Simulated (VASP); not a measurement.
# MoSe2: binding and level alignment on metals, part 2 of 2

How strongly do Hf, Zr and Mg bind MoSe2, and where do they put its Fermi level?

VASP 6.6.1, plane waves and PAW; the level of theory is named at each step.

So far: Starting point; Relax the free sheet, PBE; Levels of the free sheet, PBE; Relax the metal slab, PBE; Work function of the metal, PBE.

## (6) Relax the contact, PBE

The sheet is set on the slab and relaxes with the two upper layers.

Level: PBE with D3(BJ), no spin polarisation; plane waves and PAW (Hf_sv_GW, Mo_sv, Se).

System, named by how it was started: MoSe2 on Hf. The cell holds 7 atoms: 4 Hf, 1 Mo and 2 Se. Its edges and angles: a = 3.278 Å, b = 3.278 Å, c = 30.497 Å, α = 90.0°, β = 90.0°, γ = 120.0°. It derives from MoSe2. MoSe2 on 4 layers of Hf, the metal strained to the sheet. Vacuum lies along c.

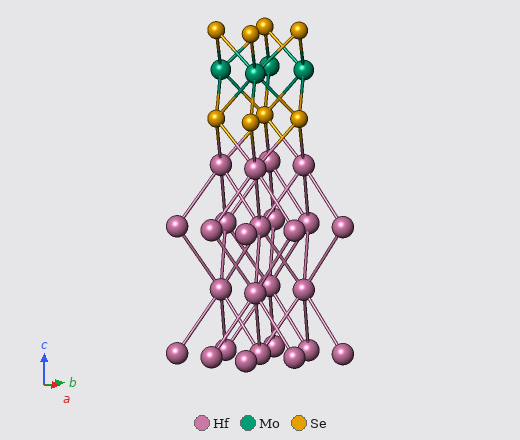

The cell at the end of this step (hafnium pink, molybdenum teal, selenium orange). Bonds to atoms that aren't drawn are left out. 2×2×1 cells are drawn. Some periodic images of atoms are drawn too.

File INCAR:

```
SYSTEM = Hf4MoSe2
PREC = Normal
ENCUT = 330
EDIFF = 1E-05
NELM = 120
ISMEAR = 1
SIGMA = 0.1
LREAL = .FALSE.
ALGO = Fast
GGA = PE
IVDW = 12
NBANDS = 45
LASPH = .TRUE.
LORBIT = 11
LWAVE = .FALSE.
LCHARG = .FALSE.
KPAR = 4
IBRION = 2
NSW = 50
ISIF = 2
EDIFFG = -0.03
POTIM = 0.5
MAXMIX = 40
IDIPOL = 3
LDIPOL = .TRUE.
DIPOL = 0.5 0.5 0.497
```

File POSCAR:

```
Hf4MoSe2
1.0
    3.2776430400      0.0000000000      0.0000000000
   -1.6388215200      2.8385221370      0.0000000000
    0.0000000000      0.0000000000     30.4972473770
Hf Mo Se
4 1 2
Selective dynamics
Direct
    0.0000000000      0.0000000000      0.2623187560  F F F
    0.3333333330      0.6666666670      0.3436297040  F F F
    0.0000000000      0.0000000000      0.4274925090  T T T
    0.3333333330      0.6666666670      0.5033385270  T T T
    0.3333333330      0.6666666670      0.6469247170  T T T
    0.6666666670      0.3333333330      0.5918711080  T T T
    0.6666666670      0.3333333330      0.7019783260  T T T
```

File KPOINTS:

```
Automatic mesh
0
Gamma
9 9 1
0 0 0
```

Potentials, in the order of the species: Hf_sv_GW, Mo_sv and Se (PBE family, release 64).

Run with:

```console
$ mpirun -np 4 vasp_std
```

What it wrote:

```text
[banner, memory and clock lines left out]
running    4 mpi-ranks, on    1 nodes
[...]
LDA part: xc-table for (Slater+PW92), standard interpolation
 POSCAR, INCAR and KPOINTS ok, starting setup
[...]
entering main loop
       N       E                     dE             d eps       ncg     rms          rms(c)
DAV:   1     0.663075241681E+03    0.66308E+03   -0.34805E+04  1400   0.102E+03
DAV:   2    -0.168287386056E+02   -0.67990E+03   -0.66993E+03  1351   0.353E+02
DAV:   3    -0.738293871974E+02   -0.57001E+02   -0.56151E+02  1329   0.104E+02
DAV:   4    -0.755884583772E+02   -0.17591E+01   -0.17339E+01  1480   0.155E+01
[...]
RMM:   8    -0.178916092273E+03    0.81293E+03   -0.32048E+02  1453   0.439E+01    0.139E+02
RMM:   9    -0.157086255435E+03    0.21830E+02   -0.53947E+01  1334   0.174E+01    0.112E+02
RMM:  10    -0.127753101069E+03    0.29333E+02   -0.13038E+01  1406   0.695E+00    0.131E+02
[... 100 further cycles ...]
[...]
|     density mixing parameters otherwise.                                    |
|                                                                             |

   1 F= -.72064816E+02 E0= -.72063767E+02  d E =-.720648E+02
[... from here on, the cycles between the ionic steps are left out ...]
   2 F= -.72135813E+02 E0= -.72134620E+02  d E =-.709970E-01
   4 F= -.72226476E+02 E0= -.72224205E+02  d E =-.521137E-01
   7 F= -.72354703E+02 E0= -.72352704E+02  d E =-.105299E+00
  10 F= -.72405310E+02 E0= -.72402710E+02  d E =-.462756E-01
  13 F= -.72441650E+02 E0= -.72439293E+02  d E =-.629997E-02
  16 F= -.72456294E+02 E0= -.72454465E+02  d E =-.258842E-02
  19 F= -.72484656E+02 E0= -.72483189E+02  d E =-.309504E-01
  22 F= -.72540006E+02 E0= -.72538876E+02  d E =-.553507E-01
  25 F= -.72552108E+02 E0= -.72551319E+02  d E =-.110302E-02
  28 F= -.72553156E+02 E0= -.72552336E+02  d E =-.101524E-02
[...]
WARNING in EDDRMM: call to ZHEGV failed, returncode =   6  3     23
  31 F= -.72553870E+02 E0= -.72553024E+02  d E =-.235813E-03
  34 F= -.72554539E+02 E0= -.72553682E+02  d E =-.209132E-03
  37 F= -.72555712E+02 E0= -.72554757E+02  d E =-.159732E-03
  38 F= -.72555734E+02 E0= -.72554776E+02  d E =-.181454E-03
[...]
reached required accuracy - stopping structural energy minimisation
```

Wall time 11 min (4 MPI ranks of AMD EPYC 7R43, shared host); peak memory 0.92 GiB; 45 min of CPU time.

OUTCAR, selected parts (step 6):

```text
 Edisp (eV)   -2.91658

 Edisp (eV)   -2.91630

  Total      -3.78711    -3.78711    -3.24380     0.00000    -0.00000    -0.00000
  in kB     -21.38475   -21.38475   -18.31683     0.00000    -0.00000    -0.00000
  external pressure =      -20.36 kB  Pullay stress =        0.00 kB

 POSITION                                       TOTAL-FORCE (eV/Angst)
 -----------------------------------------------------------------------------------
      0.00000      0.00000      8.00000         0.000000     -0.000000      0.840751
     -0.00000      1.89235     10.47976        -0.000000     -0.000000     -0.826449
      0.00000      0.00000     13.00676        -0.000000     -0.000000      0.021852
     -0.00000      1.89235     15.38910         0.000000     -0.000000     -0.013000
     -0.00000      1.89235     19.14127        -0.000000      0.000000     -0.007212
      1.63882      0.94617     17.31172        -0.000000     -0.000000     -0.005989
      1.63882      0.94617     20.79882        -0.000000     -0.000000     -0.009953
 -----------------------------------------------------------------------------------
    total drift:                                0.000014      0.000001     -0.029338

  FREE ENERGIE OF THE ION-ELECTRON SYSTEM (eV)
  ---------------------------------------------------
  free  energy   TOTEN  =       -72.5557340224 eV

  energy  without entropy=      -72.5528613322  energy(sigma->0) =      -72.55477646

[... 2 parts as in an earlier step ...]

[... 2 further parts left out ...]
[key lines of the parts left out:]
E-fermi :   2.3922
```

This run gave:

- energy(sigma→0) of the program: -72.5548 eV
- ionic steps: 38

## (7) Levels of the contact, PBE

The shift of the core potential in the sheet carries its free levels over.

Level: PBE with D3(BJ), no spin polarisation; plane waves and PAW (Hf_sv_GW, Mo_sv, Se).

File INCAR:

```
SYSTEM = Hf4MoSe2
PREC = Normal
ENCUT = 330
EDIFF = 1E-06
NELM = 120
ISMEAR = 1
SIGMA = 0.1
LREAL = .FALSE.
ALGO = Fast
GGA = PE
IVDW = 12
NBANDS = 56
LASPH = .TRUE.
LORBIT = 11
LWAVE = .FALSE.
LCHARG = .TRUE.
KPAR = 4
IDIPOL = 3
LDIPOL = .TRUE.
DIPOL = 0.5 0.5 0.488
LVHAR = .TRUE.
LVACPOTAV = .TRUE.
NEDOS = 1500
```

File POSCAR:

```
Hf4MoSe2
1.0
    3.2776430400      0.0000000000      0.0000000000
   -1.6388215200      2.8385221370      0.0000000000
    0.0000000000      0.0000000000     30.4972473770
Hf Mo Se
4 1 2
Selective dynamics
Direct
    0.0000000000      0.0000000000      0.2623187560  F F F
    0.3333333330      0.6666666670      0.3436297040  F F F
    0.0000000000      0.0000000000      0.4264896341  T T T
    0.3333333330      0.6666666670      0.5046060759  T T T
    0.3333333330      0.6666666670      0.6276393984  T T T
    0.6666666670      0.3333333330      0.5676487459  T T T
    0.6666666670      0.3333333330      0.6819901601  T T T
```

File KPOINTS:

```
Automatic mesh
0
Gamma
12 12 1
0 0 0
```

Run with:

```console
$ mpirun -np 4 vasp_std
```

What it wrote:

```text
[... set-up lines as in an earlier step ...]
 entering main loop
       N       E                     dE             d eps       ncg     rms          rms(c)
DAV:   1     0.609636102306E+03    0.60964E+03   -0.33909E+04  2632   0.818E+02
DAV:   2    -0.249493864946E+02   -0.63459E+03   -0.61862E+03  2696   0.297E+02
DAV:   3    -0.749999297704E+02   -0.50051E+02   -0.49365E+02  2640   0.819E+01
DAV:   4    -0.761126372166E+02   -0.11127E+01   -0.11061E+01  2832   0.115E+01
[...]
RMM:  98    -0.696457403861E+02   -0.11931E-05   -0.14214E-07  1202   0.943E-04    0.363E-03
RMM:  99    -0.696457415007E+02   -0.11146E-05   -0.12304E-07  1204   0.916E-04    0.476E-03
RMM: 100    -0.696457421983E+02   -0.69757E-06   -0.87642E-08  1012   0.813E-04
 [... a notice as in an earlier step ...]

   1 F= -.72562044E+02 E0= -.72561274E+02  d E =-.231134E-02
```

It took 3.8 min on 4 MPI ranks; peak memory 1 GiB.

From OUTCAR (step 7):

```text
 Edisp (eV)   -2.91630

  Total      -3.93174    -3.93174    -3.04848    -0.00000     0.00000     0.00000
  in kB     -22.20140   -22.20140   -17.21389    -0.00000     0.00000     0.00000
  external pressure =      -20.54 kB  Pullay stress =        0.00 kB

 POSITION                                       TOTAL-FORCE (eV/Angst)
 -----------------------------------------------------------------------------------
      0.00000      0.00000      8.00000        -0.000000      0.000000      0.792014
     -0.00000      1.89235     10.47976        -0.000000     -0.000000     -0.812827
      0.00000      0.00000     13.00676        -0.000000      0.000000      0.031416
     -0.00000      1.89235     15.38910         0.000000      0.000000     -0.031890
     -0.00000      1.89235     19.14127         0.000000      0.000000     -0.027241
      1.63882      0.94617     17.31172         0.000000      0.000000      0.050233
      1.63882      0.94617     20.79882        -0.000000      0.000000     -0.001705
 -----------------------------------------------------------------------------------
    total drift:                                0.000016      0.000002      0.001596

  FREE ENERGIE OF THE ION-ELECTRON SYSTEM (eV)
  ---------------------------------------------------
  free  energy   TOTEN  =       -72.5620440984 eV

  energy  without entropy=      -72.5597327537  energy(sigma->0) =      -72.56127365

[... 1 part as in an earlier step ...]

[... 2 further parts left out ...]
[key lines of the parts left out:]
E-fermi :   2.3644
```

Numbers from this step:

```
energy(sigma→0) of the program      : -72.5613 eV
work function, upper and lower side : 4.21, 4.39 eV
```

VASP warns that it found no field-free region by its own threshold; the planar potential, read 60 % of the way from the top atom to the cell's edge, stands at 4.22 eV above the Fermi level.

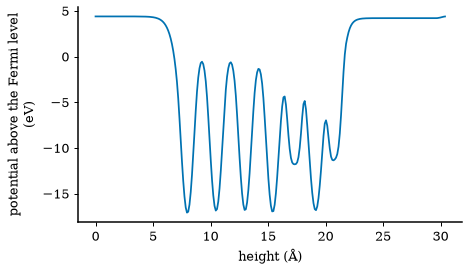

Planar average of the electrostatic potential. The step near the cell's edge is that of the dipole correction.

## (8) Free sheet on the mesh of the contact, PBE

The binding energy needs the sheet at the mesh and smearing of the contact.

Level: PBE with D3(BJ), no spin polarisation; plane waves and PAW (Mo_sv, Se).

System, named by how it was started: 2H-MoSe2 monolayer. The cell holds 3 atoms: 1 Mo and 2 Se. Its edges and angles: a = 3.278 Å, b = 3.278 Å, c = 22.000 Å, α = 90.0°, β = 90.0°, γ = 120.0°. It derives from MoSe2 (2H-MoSe2 monolayer), repeated 1×1×1. Vacuum lies along c.

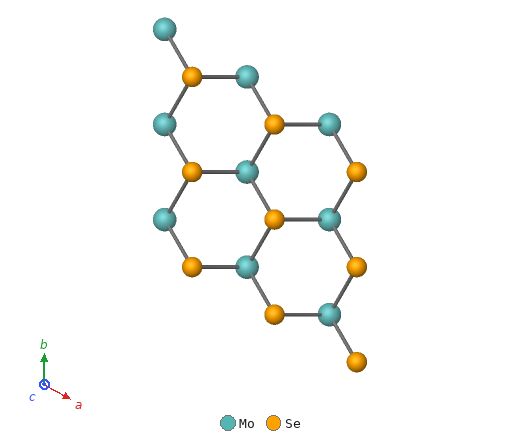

The cell at the end of this step (molybdenum teal, selenium orange). 3×3×1 cells are drawn.

File INCAR:

```
SYSTEM = MoSe2
PREC = Normal
ENCUT = 330
EDIFF = 1E-05
NELM = 120
ISMEAR = 1
SIGMA = 0.1
LREAL = .FALSE.
ALGO = Fast
GGA = PE
IVDW = 12
NBANDS = 19
LASPH = .TRUE.
LMAXMIX = 4
LORBIT = 11
LWAVE = .FALSE.
LCHARG = .FALSE.
KPAR = 4
IDIPOL = 3
LDIPOL = .TRUE.
DIPOL = 0.5 0.5 0.5
```

File POSCAR:

```
MoSe2
1.0
    3.2776430401      0.0000000000      0.0000000000
   -1.6388215200      2.8385221373      0.0000000000
    0.0000000000      0.0000000000     22.0000000000
Mo Se
1 2
Direct
    0.3333333333      0.6666666667      0.5000000000
    0.6666666667      0.3333333333      0.4236825665
    0.6666666667      0.3333333333      0.5763174335
```

File KPOINTS:

```
Automatic mesh
0
Gamma
9 9 1
0 0 0
```

Potentials, in the order of the species: Mo_sv and Se (PBE family, release 64).

Run with:

```console
$ mpirun -np 4 vasp_std
```

What it wrote:

```text
[banner, memory and clock lines left out]
running    4 mpi-ranks, on    1 nodes
[...]
LDA part: xc-table for (Slater+PW92), standard interpolation
 POSCAR, INCAR and KPOINTS ok, starting setup
[...]
entering main loop
       N       E                     dE             d eps       ncg     rms          rms(c)
DAV:   1     0.114496393198E+03    0.11450E+03   -0.11330E+04   640   0.749E+02
DAV:   2    -0.126945399474E+02   -0.12719E+03   -0.12455E+03   644   0.193E+02
DAV:   3    -0.208844285677E+02   -0.81899E+01   -0.81418E+01   621   0.445E+01
DAV:   4    -0.209752260344E+02   -0.90797E-01   -0.90623E-01   570   0.483E+00
[...]
RMM:  16    -0.199696126777E+02   -0.49551E-04   -0.44246E-06   348   0.109E-02    0.190E-03
RMM:  17    -0.199696546995E+02   -0.42022E-04   -0.25081E-06   319   0.762E-03    0.110E-03
RMM:  18    -0.199696577865E+02   -0.30870E-05   -0.39652E-07   172   0.392E-03
   1 F= -.21014550E+02 E0= -.21014598E+02  d E =0.144964E-03
```

The job ended after 6 s (4 MPI ranks; peak memory 0.58 GiB).

From OUTCAR (step 8):

```text
 Edisp (eV)   -1.04489

  Total       0.01714     0.01714    -0.14549     0.00000     0.00000     0.00000
  in kB       0.13415     0.13415    -1.13886     0.00000     0.00000     0.00000
  external pressure =       -0.29 kB  Pullay stress =        0.00 kB

 POSITION                                       TOTAL-FORCE (eV/Angst)
 -----------------------------------------------------------------------------------
     -0.00000      1.89235     11.00000        -0.000000      0.000000      0.000000
      1.63882      0.94617      9.32102         0.000000     -0.000000     -0.002522
      1.63882      0.94617     12.67898         0.000000     -0.000000      0.002522
 -----------------------------------------------------------------------------------
    total drift:                                0.000000     -0.000000     -0.000000

  FREE ENERGIE OF THE ION-ELECTRON SYSTEM (eV)
  ---------------------------------------------------
  free  energy   TOTEN  =       -21.0145499134 eV

  energy  without entropy=      -21.0146948771  energy(sigma->0) =      -21.01459823

[... 1 part as in an earlier step ...]

[... 2 further parts left out ...]
[key lines of the parts left out:]
E-fermi :  -1.8317
```

This run gave:

| Property | Result |
| --- | --- |
| energy(sigma→0) of the program | -21.0146 eV |

## (9) The whole series

LASPH is off in runs at PBE and on in runs at PBE; a level named twice has it in cells with d or f elements alone.

The other members went through these steps as far as the tables show, with one cutoff, energies on the coarser mesh and levels on the finer; 10 runs are not shown. The session took 2.9 core hours (wall time by ranks) on a shared machine.

The sheet's edges are those of the free sheet, carried over by the core potential of Mo. Gap of the free sheet: 1.57 eV. Metals are cut along their close-packed face. Distance: mean height of the sheet's lower layer over the top metal layer; binding: contact less relaxed slab and free sheet, by cell area. Atoms of the sheet's lower layer that start on top of a surface metal atom: Hf 0 of 1, Zr 0 of 1, Mg 0 of 1.

```
metal  strain against the database cell (%)  distance (Å)  binding energy (meV/Å²)  work function of the metal (eV)  work function with the sheet (eV)  Fermi level above the sheet's valence top or Dirac point (eV)  sheet's conduction bottom or Dirac point above the Fermi level (eV)
   Hf                                  2.31          1.92                  -144.08                             4.26                               4.21                                                           0.96                                                                 0.61
   Zr                                  1.49          1.93                  -153.56                             4.11                               4.23                                                           0.95                                                                 0.62
   Mg                                  2.09          2.26                   -52.41                             3.71                               4.17                                                           1.11                                                                 0.47
```

## (10) Results

```
strongest binding : Zr, -154 meV/Å² at 1.93 Å
weakest binding   : Mg, -52 meV/Å² at 2.26 Å
```

**Reading.** Over these few metals the level falls by 0.29 eV for each eV of work function; 1 would be the Schottky-Mott limit and 0 full pinning. So few points fix the slope poorly. A second line-up, by the vacuum level above the sheet, differs from the one by core potentials by up to 0.10 eV, and meshes were not tested, so closer ranks of barriers, and of binding within a few meV/Å², are ties. The lowest electron barrier is at Mg (0.47 eV). Barriers rest on a semilocal gap, which is too small for a free sheet. Spin-orbit coupling, which splits and raises the valence top of this sheet, is left out. On Hf, Zr and Mg the sheet sits closer than 2.55 Å; there its bands mix with the metal's, and levels carried over from the free sheet are a guide only. LASPH was not set alike in all relaxations (it was off for Mg), an untested inconsistency in the differences. The distances that sort contacts in this text are picked. One registry and four metal layers were run for each, strained as the table shows; another registry can bind at another distance.

[Lines on the potential files, build, host, timing and source positions are cut from VASP's logs without a mark.]

[Logs are printed without paths, hosts, clocks, repeated set-up lines and the standing remarks that a program may print on its own settings, such as how far it seeks lower states.]

[Hosts, paths, dates, database ids (printed as entryN), source tags and the programs' standing remarks are cut or masked in the printed files.]

[In band tables of VASP the shares of atoms and orbitals are scaled to a sum of 1 inside the atoms' spheres.]
